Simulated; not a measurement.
# CoIr2: a trial structure relaxed

Aim: relax CoIr2 from this start, AlB2 type (P6/mmm, No. 191), and see where it ends.

Program: an electronic-structure code. Level of theory: DFT PBE, scalar-relativistic, plane waves, PAW. These are calculated values, not measurements.

## (1) The structure to begin with

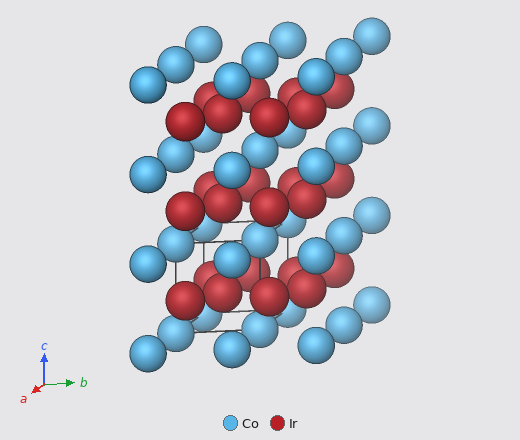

Start, viewed slightly off an axis; cobalt blue, iridium red. 2×2×3 cells are drawn. Atoms on the faces are drawn again on the opposite ones.

Structure file:

```
CELL_PARAMETERS angstrom
3.33105 0.00000 0.00000
-1.66552 2.88477 0.00000
0.00000 0.00000 3.59665
ATOMIC_POSITIONS crystal
Co 0.00000 0.00000 0.00000
Ir 0.33333 0.66667 0.50000
Ir 0.66667 0.33333 0.50000
```

## (2) Quick check of gap, pressure and forces

Input file input.yaml:

```yaml
crystal:
  lattice:
    - [3.331049203, 0.0, 0.0]
    - [-1.6655246015, 2.8847732311, 0.0]
    - [0.0, 0.0, 3.5966478106]
  atoms:
    - { symbol: Co, position: [0.0, 0.0, 0.0], spin: 3.0 }
    - { symbol: Ir, position: [0.3333333333, 0.6666666667, 0.5] }
    - { symbol: Ir, position: [0.6666666667, 0.3333333333, 0.5] }
basis:
  ecutwfc: 420
kpoints:
  mp_grid: { grid: [6, 6, 6] }
hamiltonian:
  xc: pbe
scf:
  occupations: { method: gaussian, width: 0.1 }
  lower_state_search: "off"
output:
  forces: true
  stress: true
  eigenvalues: true
  populations: true
magnetization:
  spin_polarized: true
```

The run is started by

```bash
dft run input.yaml --threads 1 --pin off --max-ram 2560MiB --backend cpu --events-out ev --progress --plain --runs-dir out
```

The log of the run, cut to the lines that bear on the results:

```text
Warning: RAYON_NUM_THREADS=1 ignored (pool sized by the plan → 1); use --threads N
[...]
Pseudopotentials: kind: paw
Pseudopotential: Co, paw, valence charge 17, recommended cutoff 420 eV (normal), Co.paw
Pseudopotential: Ir, paw, valence charge 17, recommended cutoff 420 eV (normal), Ir.paw
Functional definition: PBE
[...]
Crystal: 3 atoms, lattice volume = 34.561 Å³
Basis set: ecut = 420 eV, 673 PW (Γ), exchange–correlation on 48×48×50 points (8 copies of the dense FFT grid, shifted against one another)
Bands: 33, of which v1, the nominal top of the filled ones, is band 26 counted from 1 (25 counted from 0)
Symmetry: 24 space group operations
Space group: P6/mmm (ITA 191), of the structure as read, at distance tolerance 3.3e-5 Å
[...]
Free energy (F): -28978.254865 eV
[...]
E sigma→0 (E₀):  -28978.246838 eV
Entropy (-TS):   -0.016054 eV (-5.351 meV/atom)
Fermi energy:    28.284048 eV
[...]
--- Forces (eV/Å), atoms counted from 1 ---
  atom   1  Co    -0.00000000    -0.00000000     0.00000000
  atom   2  Ir     0.00000000     0.00000000    -0.00000000
  atom   3  Ir     0.00000000    -0.00000000     0.00000000
[...]
--- Stress (GPa, compression-positive) ---
      420.701029       0.000000      -0.000000
        0.000000     420.701029      -0.000000
       -0.000000      -0.000000      35.688449
  P = ⅓ Tr σ = 292.3635 GPa (2923.635 kbar)
--- Band table (eV; the first three rows and the last of 56) ---
[...]
--- Löwdin populations: 3 sites ---
  site symbol       q [e]    m [muB]
     0     Co     16.9040     1.2656
     1     Ir     16.7914     0.1180
     2     Ir     16.7914     0.1180
  spilling = 0.010062 (of n_electrons = 51.000000)
```

Run time: 6.3 s. Hardware: 1 thread of Intel Xeon Platinum 8259CL at 2.50GHz (Skylake/Cascade Lake), shared host; peak memory 0.39 GiB.

Site by site:

```csv
atom,moment in the atom's sphere (μB),Löwdin electrons
Co1,1.29,16.90
Ir2,0.07,16.79
Ir3,0.07,16.79
```

The Löwdin counts miss 0.51 of the 51 electrons, which the atomic orbitals do not span, so they are no charges.

Read-out: pressure 292.4 GPa, largest force 0.00 eV/Å, gap on this mesh none (metal). With stress or forces this large, a rough relaxation on a coarse mesh goes ahead of the careful one.

## (3) Coarse relaxation

input.yaml, as its differences from that of step 2:

```diff
@@ -6,3 +6,3 @@
   atoms:
-    - { symbol: Co, position: [0.0, 0.0, 0.0], spin: 3.0 }
+    - { symbol: Co, position: [0.0, 0.0, 0.0], spin: 1.42 }
     - { symbol: Ir, position: [0.3333333333, 0.6666666667, 0.5] }
@@ -25 +25,6 @@
   spin_polarized: true
+relax:
+  adjacent_minimum: "off"
+  f_tol: 0.04
+  max_steps: 70
+  cell: { stress_tol: 0.4 }
```

The run is started by

```bash
dft run input.yaml --threads 1 --pin off --max-ram 2560MiB --backend cpu --events-out ev --progress --plain --runs-dir out
```

The log of the run:

```text
Warning: RAYON_NUM_THREADS=1 ignored (pool sized by the plan → 1); use --threads N
Engine: dft, x86_64-unknown-linux-gnu
[... 4 set-up lines as earlier in the session ...]
  parameter kappa = 0.804
  parameter beta = 0.06672455060314922
  exchange = pbe_x(kappa = kappa, mu = beta*pi^2/3)
  correlation = pbe_c(beta = beta)
Crystal: 3 atoms, lattice volume = 34.561 Å³
Basis set: ecut = 420 eV, 673 PW (Γ), exchange–correlation on 48×48×50 points (8 copies of the dense FFT grid, shifted against one another)
Bands: 32, of which v1, the nominal top of the filled ones, is band 26 counted from 1 (25 counted from 0)
[... 2 set-up lines as earlier in the session ...]
Magnetic group: BNS 191.233 (UNI 1463), of the structure as read, at distance tolerance 3.3e-5 Å
k-points: 28 of 216
Non-local potential: Co, projectors of the file, l = 0: 3, l = 1: 2, l = 2: 3, l = 3: 1
Non-local potential: Ir, projectors of the file, l = 0: 3, l = 1: 2, l = 2: 2, l = 3: 1
PAW form: soft (Blöchl's): semilocal exchange-correlation on the pseudo side does not see the compensation charge
PAW one-centre angular grid: Co, 590 points (default); XC on 64 Gauss nodes
PAW one-centre angular grid: Ir, 590 points (default); XC on 64 Gauss nodes
Initial density: superposition of atomic densities (chi_scale 0.1, normalization cell)
Starting moments: Σ|m| = 1.42 μB on 1 of 3 sites
Initial wavefunctions: pseudopotential atomic-orbital guess
Functional: x = pbe(κ = 0.804, μ = 0.2195149727645171), c = pbe(β = 0.06672455060314922)
SCF iter   1: F=—  HF=-28979.031501 eV  |F-HF|=—  |Δ(HF+E_count)|=         —  Δρ=1.37e-1 (↑5.97e-2 ↓1.37e-1)  dr2=1.12e1  dr2_m=5.63e-1  M=0.895 μB ∫|m|=0.915 μB  β_m=0.30  ethr=3.10e-3  ⟨swp⟩=5.5  Hψ=6965  notcnv=0
preconditioner: auto → Kerker (q_TF=auto, 2.911 Å⁻¹)  [metal: Δε(μ)=0.027 eV  Ē_g=10.223 eV  σ=0.100 eV  W_gap=0.15  n_scr=20 (ndim 8)  ℏωp=32.8 eV  f_vac=0.000  D(μ)=3.13/eV (n_scr^D=28)]
spin=Collinear: Kerker preconditioning applied to the charge; magnetization (m = ρ↑ − ρ↓) channel mixes plain (no charge-response kernel on spin).
SCF iter   2: F=—  HF=-28978.785435 eV  |F-HF|=—  |Δ(HF+E_count)|=   2.46e-1  Δρ=1.28e-1 (↑6.07e-2 ↓1.28e-1)  dr2=8.41e0  dr2_m=4.51e-1  M=1.778 μB ∫|m|=1.796 μB  β_m=1.00  ethr=3.10e-3  ⟨swp⟩=2.9  Hψ=3949  notcnv=0  defer=80
SCF iter   3: F=—  HF=-28978.192963 eV  |F-HF|=—  |Δ(HF+E_count)|=   5.92e-1  Δρ=3.86e-2 (↑2.51e-2 ↓3.86e-2)  dr2=3.27e-1  dr2_m=2.13e-1  M=1.407 μB ∫|m|=1.460 μB  β_m=0.30  ethr=3.10e-3  ⟨swp⟩=2.1  Hψ=3384  notcnv=0  defer=69
SCF iter   4: F=—  HF=-28978.219362 eV  |F-HF|=—  |Δ(HF+E_count)|=   2.64e-2  Δρ=2.00e-2 (↑2.00e-2 ↓1.85e-2)  dr2=4.61e-1  dr2_m=1.28e-3  M=1.620 μB ∫|m|=1.668 μB  β_m=1.00  ethr=6.40e-4  ⟨swp⟩=2.1  Hψ=2345  notcnv=0  defer=69
SCF iter   5: F=—  HF=-28978.232022 eV  |F-HF|=—  |Δ(HF+E_count)|=   1.27e-2  Δρ=1.15e-2 (↑1.15e-2 ↓2.99e-3)  dr2=5.75e-2  dr2_m=8.55e-3  M=1.552 μB ∫|m|=1.609 μB  β_m=0.30  ethr=6.40e-4  ⟨swp⟩=1.9  Hψ=2164  notcnv=0  defer=68
SCF iter   6: F=—  HF=-28978.242308 eV  |F-HF|=—  |Δ(HF+E_count)|=   1.03e-2  Δρ=8.41e-3 (↑8.41e-3 ↓3.99e-3)  dr2=8.79e-3  dr2_m=1.14e-2  M=1.517 μB ∫|m|=1.580 μB  β_m=0.30  ethr=1.13e-4  ⟨swp⟩=1.0  Hψ=1723  notcnv=0  defer=68
Mixer restart at iter 6: flushing history
spin-set hold released at iteration 6 (site moments contracting): the magnetisation degrees of freedom join the quasi-Newton model from the next iteration; the mixer history was flushed
SCF iter   7: F=—  HF=-28978.248774 eV  |F-HF|=—  |Δ(HF+E_count)|=   6.47e-3  Δρ=1.01e-2 (↑4.11e-3 ↓1.01e-2)  dr2=1.14e-2  dr2_m=1.54e-2  M=1.480 μB ∫|m|=1.546 μB  β_m=0.44  ethr=1.72e-5  ⟨swp⟩=2.0  Hψ=2481  notcnv=0  defer=68
SCF iter   8: F=—  HF=-28978.254949 eV  |F-HF|=—  |Δ(HF+E_count)|=   6.17e-3  Δρ=6.74e-3 (↑6.62e-3 ↓6.74e-3)  dr2=5.12e-2  dr2_m=1.48e-4  M=1.532 μB ∫|m|=1.597 μB  β_m=0.22  ethr=1.72e-5  ⟨swp⟩=2.0  Hψ=3188  notcnv=0  defer=68
SCF iter   9: F=—  HF=-28978.254580 eV  |F-HF|=—  |Δ(HF+E_count)|=   3.69e-4  Δρ=2.07e-3 (↑1.33e-3 ↓2.07e-3)  dr2=3.06e-4  dr2_m=8.57e-4  M=1.488 μB ∫|m|=1.556 μB  β_m=0.68  ethr=1.72e-5  ⟨swp⟩=2.0  Hψ=2671  notcnv=0  defer=68
SCF iter  10: F=—  HF=-28978.255025 eV  |F-HF|=—  |Δ(HF+E_count)|=   4.45e-4  Δρ=5.60e-4 (↑1.66e-4 ↓5.60e-4)  dr2=1.11e-4  dr2_m=1.82e-5  M=1.483 μB ∫|m|=1.552 μB  β_m=0.76  ethr=6.00e-7  ⟨swp⟩=2.0  Hψ=3110  notcnv=0  defer=68
SCF iter  11: F=—  HF=-28978.255039 eV  |F-HF|=—  |Δ(HF+E_count)|=   1.41e-5  Δρ=5.38e-4 (↑1.77e-4 ↓5.38e-4)  dr2=1.50e-4  dr2_m=1.09e-5  M=1.485 μB ∫|m|=1.555 μB  β_m=0.88  ethr=2.17e-7  ⟨swp⟩=2.0  Hψ=2032  notcnv=0  defer=68
SCF iter  12: F=—  HF=-28978.255036 eV  |F-HF|=—  |Δ(HF+E_count)|=   2.80e-6  Δρ=3.27e-4 (↑9.83e-5 ↓3.27e-4)  dr2=5.33e-5  dr2_m=4.46e-6  M=1.484 μB ∫|m|=1.554 μB  β_m=0.94  ethr=2.17e-7  ⟨swp⟩=1.0  Hψ=1732  notcnv=0  defer=68
SCF iter  13: F=—  HF=-28978.254865 eV  |F-HF|=—  |Δ(HF+E_count)|=   1.71e-4  Δρ=2.10e-5 (↑1.09e-5 ↓2.10e-5)  dr2=1.01e-7  dr2_m=5.52e-8  M=1.483 μB ∫|m|=1.553 μB  β_m=0.97  ethr=1.04e-7  ⟨swp⟩=1.0  Hψ=1727  notcnv=0  defer=68
SCF iter  14: F=—  HF=-28978.254865 eV  |F-HF|=—  |Δ(HF+E_count)|=   7.33e-8  Δρ=1.74e-5 (↑1.47e-5 ↓1.74e-5)  dr2=2.68e-7  dr2_m=2.31e-9  M=1.482 μB ∫|m|=1.553 μB  β_m=0.97  ethr=1.96e-10  ⟨swp⟩=8.4  Hψ=6833  notcnv=0
iter 15 did not close the SCF: its close was put off until two iterations running show no level that it waits for move by more than its bar (scf_convergence_deferred on its scf_iter line)
SCF iter  15: F=-28978.254865 eV  HF=-28978.254865 eV  |F-HF|=2.14e-8  |Δ(HF+E_count)|=   1.08e-8  Δρ=8.31e-6 (↑1.24e-6 ↓8.31e-6)  dr2=2.65e-8  dr2_m=4.67e-9  M=1.483 μB ∫|m|=1.553 μB  β_m=0.98  ethr=1.96e-10  ⟨swp⟩=2.1  Hψ=5372  notcnv=0
SCF iter  16: F=-28978.254865 eV  HF=-28978.254865 eV  |F-HF|=6.96e-9  |Δ(HF+E_count)|=  4.33e-10  Δρ=4.14e-6 (↑9.09e-7 ↓4.14e-6)  dr2=7.54e-9  dr2_m=8.95e-10  M=1.483 μB ∫|m|=1.553 μB  ethr=5.20e-11  ⟨swp⟩=1.4  Hψ=3863  notcnv=0
SCF 1 converged in 16 iterations: F = -28978.254865 eV  dr2 = 7.54e-9
relax step   1: F+E_penalty+E_count = -28978.25486518 eV  Δ(F+E_penalty+E_count) = +0.000e0 eV  max|allowed force component| = 2.467e-16 eV/Å  Δτ_max = 0.0000 Å  P = +292.363 GPa  Ω = 34.561 Å³  (16 SCF iters, dr2 threshold 1.00e-7 eV, accepted)
[... from here on, the SCF cycles and remarks between the steps are left out ...]
relax step   2: F+E_penalty+E_count = -28985.51655936 eV  Δ(F+E_penalty+E_count) = -7.262e0 eV  max|allowed force component| = 1.789e-16 eV/Å  Δτ_max = 0.0000 Å  P = +170.784 GPa  Ω = 38.188 Å³  energy of the carried Pulay correction = -4.627e-3 eV  (10 SCF iters, dr2 threshold 3.00e-7 eV, accepted)
relax step   3: F+E_penalty+E_count = -28989.81654415 eV  Δ(F+E_penalty+E_count) = -4.300e0 eV  max|allowed force component| = 1.850e-17 eV/Å  Δτ_max = 0.0000 Å  P = +93.275 GPa  Ω = 41.614 Å³  energy of the carried Pulay correction = -8.684e-3 eV  (10 SCF iters, dr2 threshold 3.00e-7 eV, accepted)
relax step   4: F+E_penalty+E_count = -28992.27828607 eV  Δ(F+E_penalty+E_count) = -2.462e0 eV  max|allowed force component| = 2.159e-17 eV/Å  Δτ_max = 0.0000 Å  P = +39.578 GPa  Ω = 44.708 Å³  energy of the carried Pulay correction = -1.222e-2 eV  (13 SCF iters, dr2 threshold 3.00e-7 eV, accepted)
relax step   5: F+E_penalty+E_count = -28993.34938284 eV  Δ(F+E_penalty+E_count) = -1.071e0 eV  max|allowed force component| = 1.850e-16 eV/Å  Δτ_max = 0.0000 Å  P = +8.878 GPa  Ω = 45.612 Å³  energy of the carried Pulay correction = -1.365e-2 eV  (11 SCF iters, dr2 threshold 3.00e-7 eV, accepted)
relax step   6: F+E_penalty+E_count = -28993.81522496 eV  Δ(F+E_penalty+E_count) = -4.658e-1 eV  max|allowed force component| = 1.434e-16 eV/Å  Δτ_max = 0.0000 Å  P = -1.314 GPa  Ω = 44.648 Å³  energy of the carried Pulay correction = -1.315e-2 eV  (12 SCF iters, dr2 threshold 3.00e-7 eV, accepted)
relax step   7: F+E_penalty+E_count = -28994.26064215 eV  Δ(F+E_penalty+E_count) = -4.454e-1 eV  max|allowed force component| = 1.095e-16 eV/Å  Δτ_max = 0.0000 Å  P = -3.839 GPa  Ω = 43.010 Å³  energy of the carried Pulay correction = -1.189e-2 eV  (14 SCF iters, dr2 threshold 3.00e-7 eV, accepted)
relax step   8: F+E_penalty+E_count = -28994.61623806 eV  Δ(F+E_penalty+E_count) = -3.556e-1 eV  max|allowed force component| = 3.238e-17 eV/Å  Δτ_max = 0.0000 Å  P = -3.478 GPa  Ω = 41.226 Å³  energy of the carried Pulay correction = -1.039e-2 eV  (10 SCF iters, dr2 threshold 3.00e-7 eV, accepted)
relax step   9: F+E_penalty+E_count = -28994.67741321 eV  Δ(F+E_penalty+E_count) = -6.118e-2 eV  max|allowed force component| = 3.701e-17 eV/Å  Δτ_max = 0.0000 Å  P = -1.618 GPa  Ω = 40.587 Å³  energy of the carried Pulay correction = -9.808e-3 eV  (10 SCF iters, dr2 threshold 3.00e-7 eV, accepted)
relax step  10: F+E_penalty+E_count = -28994.70093163 eV  Δ(F+E_penalty+E_count) = -2.352e-2 eV  max|allowed force component| = 1.203e-16 eV/Å  Δτ_max = 0.0000 Å  P = -0.658 GPa  Ω = 40.015 Å³  energy of the carried Pulay correction = -9.301e-3 eV  (10 SCF iters, dr2 threshold 3.00e-7 eV, accepted)
relax step  11: F+E_penalty+E_count = -28994.70107682 eV  Δ(F+E_penalty+E_count) = -1.452e-4 eV  max|allowed force component| = 7.556e-17 eV/Å  Δτ_max = 0.0000 Å  P = +0.680 GPa  Ω = 39.941 Å³  energy of the carried Pulay correction = -9.208e-3 eV  (8 SCF iters, dr2 threshold 3.00e-7 eV, accepted)
relax step  12: F+E_penalty+E_count = -28994.70114025 eV  Δ(F+E_penalty+E_count) = -6.343e-5 eV  max|allowed force component| = 8.635e-17 eV/Å  Δτ_max = 0.0000 Å  P = +0.006 GPa  Ω = 39.986 Å³  energy of the carried Pulay correction = -9.262e-3 eV  (6 SCF iters, dr2 threshold 3.00e-7 eV, accepted)
relax step  13: F+E_penalty+E_count = -28995.45221449 eV  Δ(F+E_penalty+E_count) = -7.511e-1 eV  max|allowed force component| = 8.635e-17 eV/Å  Δτ_max = 0.0000 Å  P = +24.340 GPa  Ω = 39.986 Å³  stress off target by 3.56e1 GPa  SCF on the basis re-selected at this cell (its energy is not comparable with the rows above)  (14 SCF iters)
relax step  14: F+E_penalty+E_count = -28995.73297633 eV  Δ(F+E_penalty+E_count) = -2.808e-1 eV  max|allowed force component| = 3.176e-16 eV/Å  Δτ_max = 0.0000 Å  P = +8.478 GPa  Ω = 41.639 Å³  energy of the carried Pulay correction = -1.560e-3 eV  (11 SCF iters, dr2 threshold 3.00e-7 eV, accepted)
relax step  15: F+E_penalty+E_count = -28995.79398584 eV  Δ(F+E_penalty+E_count) = -6.101e-2 eV  max|allowed force component| = 2.220e-16 eV/Å  Δτ_max = 0.0000 Å  P = +1.955 GPa  Ω = 42.416 Å³  energy of the carried Pulay correction = -2.634e-3 eV  (11 SCF iters, dr2 threshold 3.00e-7 eV, accepted)
relax step  16: F+E_penalty+E_count = -28995.79656211 eV  Δ(F+E_penalty+E_count) = -2.576e-3 eV  max|allowed force component| = 2.005e-16 eV/Å  Δτ_max = 0.0000 Å  P = +0.163 GPa  Ω = 42.675 Å³  energy of the carried Pulay correction = -3.039e-3 eV  (9 SCF iters, dr2 threshold 3.00e-7 eV, accepted)
relax step  17: F+E_penalty+E_count = -28995.79895538 eV  Δ(F+E_penalty+E_count) = -2.393e-3 eV  max|allowed force component| = 2.313e-16 eV/Å  Δτ_max = 0.0000 Å  P = +0.091 GPa  Ω = 42.675 Å³  stress off target by 2.03e-1 GPa  SCF on the basis re-selected at this cell (its energy is not comparable with the rows above)  (9 SCF iters)
basis re-selected at this cell: Δ(F+E_penalty+E_count) = -2.393e-3 eV, ΔP = -0.072 GPa vs the last step (what re-selecting the basis moved, of the pressure what is left beyond the Pulay correction that the steps carried, after the strain that the cell walked since its last selection, with what the two solves' SCF thresholds leave and, on support functions, any second-order correction that the steps lacked; it is no measure of the basis error at this ecutwfc). The dense FFT grid was sized anew with the basis: this SCF ran on 30×30×18 points, the steps before it on 30×30×20, so part of this shift can come from that change (see relax.cell in the input reference). This SCF's stress stands 2.03e-1 GPa from its target on what of the cell is left free (relax.cell.stress_tol is 4.00e-1 GPa) and its largest allowed force component is 2.31e-16 eV/Å (relax.f_tol is 4.00e-2 eV/Å): within both
SCF converged after 9 iterations
Magnetization: 2.3453 μB (26.6726 up, 24.3274 down)
Absolute magnetization: 2.5296 μB (∫|ρ↑−ρ↓|, with the PAW one-centre terms)
Spin contamination: 0.1267 ħ² per cell (⟨S²⟩ above its minimum at these occupations)
Per-site moments (μB) at R_I (Å): [(1.8771827633273006, 1.1010090914935373), (0.2610966933807487, 1.0232935346223113), (0.2610966933807485, 1.0232935346223113)]
Free energy (F): -28995.798955 eV
Harris-Foulkes:  -28995.798955 eV  (|F-HF|=2.91e-11)
Internal energy: -28995.774878 eV  (E = F + TS)
E sigma→0 (E₀):  -28995.786917 eV
Entropy (-TS):   -0.024078 eV (-8.026 meV/atom)
Fermi energy:    21.456038 eV
--- Per-component energies (eV) ---
  E_band       = -499.318274
  E_kinetic    = 1692.541087
  E_local      = -5379.311059  (includes V_loc(G=0)·N_el)
  E_nonlocal   = 604.110462
  E_hartree    = 2169.181322
  E_xc         = -692.233773
  E_vxc        = -801.711555  (∫ρ·V_xc dr)
  E_paw        = -19962.947371  (= ΣΔE_a)
  E_vpaw       = -953.309916  (= ΣTr[D̂ρ^β])
  E_aug_tail   = 0.000218  (compensation charges beyond the density's cutoff)
  E_ewald      = -7427.115764
  E_smearing   = -0.024078  (= −TS)
  E_closure    = 0.000000  (closes the sum)
  Σ components = -28995.798955   (vs F -28995.798955, Δ=0.00e0)
--- Forces (eV/Å), atoms counted from 1 ---
  atom   1  Co     0.00000000    -0.00000000     0.00000000
  atom   2  Ir    -0.00000000    -0.00000000     0.00000000
  atom   3  Ir     0.00000000     0.00000000    -0.00000000
  max |Σ_I F_I| component: 2.78e-17 eV/Å
--- Stress (GPa, compression-positive) ---
        0.202729      -0.000000      -0.000000
       -0.000000       0.202729      -0.000000
       -0.000000      -0.000000      -0.132887
  P = ⅓ Tr σ = 0.0909 GPa (0.909 kbar)
--- Band table (eV; the first three rows and the last of 56) ---
  k-point 0 ↑: bands = ["-74.8434", "-71.1623", "-71.0532", "-38.1226", "-38.1226", "-38.0230", "-28.4294", "-28.4294", "-27.7569", "-27.7569", "-27.6954", "-27.5540", "11.6279", "15.2733", "16.9169", "17.1593", "17.1593", "17.5828", "17.5828", "18.4371", "18.7413", "18.7413", "19.2360", "19.2360", "19.5909", "19.5909", "22.0283", "22.0283", "26.9525", "27.7575", "27.7575", "29.6331"]
[... 3 lines left out ...]
--- Relaxed structure (15 steps of the walk, 15 accepted, 2 SCFs on fresh bases) ---
  F+E_penalty+E_count = -28995.79895538 eV   max|allowed force component| = 2.313e-16 eV/Å   (the final SCF, on the basis selected at the relaxed cell)
  cell:  # Å, volume = 42.6748 Å³
    - [4.296718528539602, 5.022248145149964e-33, 1.2473557484686183e-33]
    - [-2.148359264269801, 3.7210673986265874, -5.383956295713847e-34]
    - [1.5949097588276517e-33, 2.4809707359541245e-34, 2.6691129490752417]
  atoms:
    - { symbol: Co, position: [4.5784299079061634e-36, -6.351654716320173e-35, 8.161176503416487e-35] }
    - { symbol: Ir, position: [0.33333333333333337, 0.6666666666666667, 0.5] }
    - { symbol: Ir, position: [0.6666666666666667, 0.33333333333333337, 0.5] }
--- Löwdin populations: 3 sites ---
  site symbol       q [e]    m [muB]
     0     Co     16.6457     1.8317
     1     Ir     16.8763     0.2945
     2     Ir     16.8763     0.2945
  spilling = 0.011797 (of n_electrons = 51.000000)
```

Wall time 1.8 min (1 thread of Intel Xeon Platinum 8259CL at 2.50GHz (Skylake/Cascade Lake), shared host); peak memory 0.42 GiB.

Relaxation path:

| step | energy from step 1 (eV/cell) | largest force component (eV/Å) | pressure (GPa) | volume (Å³) |
| --- | --- | --- | --- | --- |
| 1 | 0.0000 | 0.0000 | 292.36 | 34.56 |
| 2 | -7.2617 | 0.0000 | 170.78 | 38.19 |
| 3 | -11.5617 | 0.0000 | 93.27 | 41.61 |
| 4 | -14.0234 | 0.0000 | 39.58 | 44.71 |
| 5 | -15.0945 | 0.0000 | 8.88 | 45.61 |
| 6 | -15.5604 | 0.0000 | -1.31 | 44.65 |
| 7 | -16.0058 | 0.0000 | -3.84 | 43.01 |
| 8 | -16.3614 | 0.0000 | -3.48 | 41.23 |
| 9 | -16.4225 | 0.0000 | -1.62 | 40.59 |
| 10 | -16.4461 | 0.0000 | -0.66 | 40.01 |
| 11 | -16.4462 | 0.0000 | 0.68 | 39.94 |
| 12 | -16.4463 | 0.0000 | 0.01 | 39.99 |
| 13 | -17.1973 | 0.0000 | 24.34 | 39.99 |
| 14 | -17.4781 | 0.0000 | 8.48 | 41.64 |
| 15 | -17.5391 | 0.0000 | 1.96 | 42.42 |
| 16 | -17.5417 | 0.0000 | 0.16 | 42.67 |
| 17 | -17.5441 | 0.0000 | 0.09 | 42.67 |

Step 1 is the start. Steps 13, 17 each repeat the geometry before them on a plane-wave basis chosen anew, so the energy can jump there without any move.

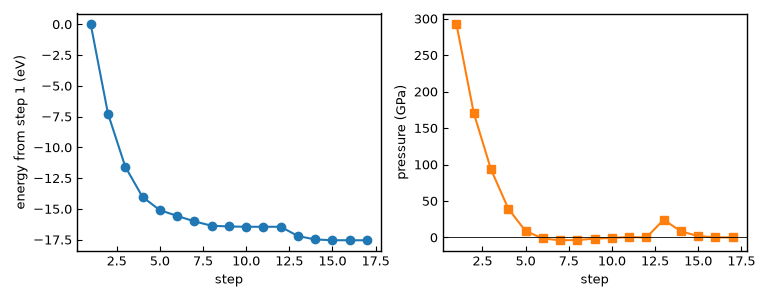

Energy and pressure along the relaxation.

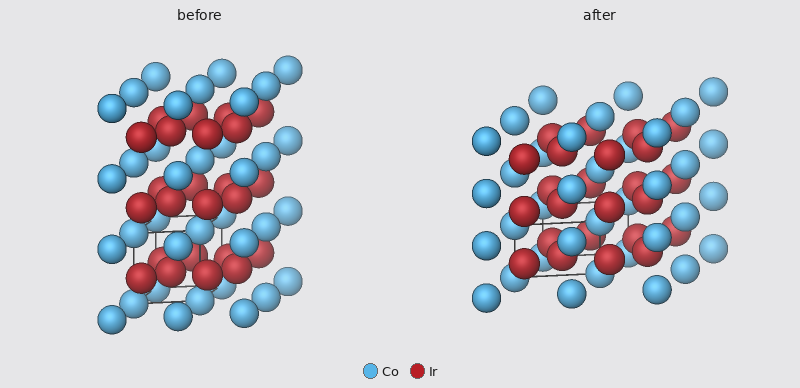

The structure before (left) and after (right) the relaxation, drawn at the same scale.

|  | before | after | change |
| --- | --- | --- | --- |
| a (Å) | 3.331 | 4.297 | +29.0 % |
| b (Å) | 3.331 | 4.297 | +29.0 % |
| c (Å) | 3.597 | 2.669 | -25.8 % |
| volume (Å³/atom) | 11.52 | 14.22 | +23.5 % |
| shortest distance (Å) | 1.923 | 2.481 | +29.0 % |
| space group (0.01 Å) | P6/mmm | P6/mmm | same |

Forces and stress were held to the start's 24 operations: a distortion of lower symmetry was not tested.

Per atom:

```csv
atom,moment in the atom's sphere (μB),Löwdin electrons
Co1,1.88,16.65
Ir2,0.26,16.88
Ir3,0.26,16.88
```

The Löwdin counts miss 0.60 of the 51 electrons, which the atomic orbitals do not span, so they are no charges.

[end of part 1 of 3]
